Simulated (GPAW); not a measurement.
# Band structure of BN

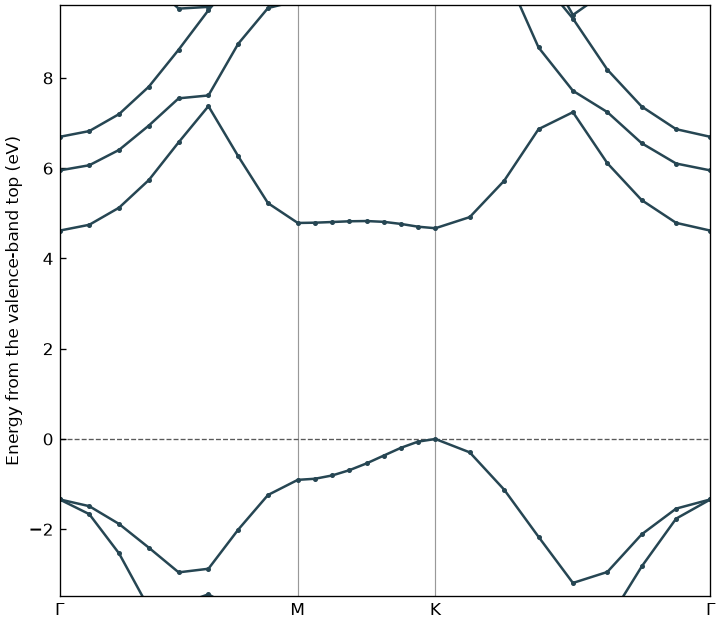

A single layer of BN with a hexagonal cell, flat, a = 2.507 Å in the plane. The plot shows bands computed with PBE in GPAW (a plane-wave cutoff of 600 eV). Dots are the computed points. Zero is the top of the valence band.

On the lines shown, the highest filled state is at K, the lowest empty one at Γ. That makes an indirect gap of 4.62 eV. Vertical transitions start at 4.67 eV, at K. Gaps from PBE tend to fall short of measured ones, often by a third or more.

Measured cost of this study's runs, whether or not they are used above (GPAW, PBE, BN, 2 atoms, cutoff 600 eV), all on 4 MPI ranks of Arm Neoverse V1, shared host:

| run | k-mesh | wall time |
| --- | --- | --- |
| SCF | 15×15×1 | 5.3 s |
| bands | – | 5.2 s |

Each time is that of one step. Some steps read the files of earlier runs, which need not all be listed here.
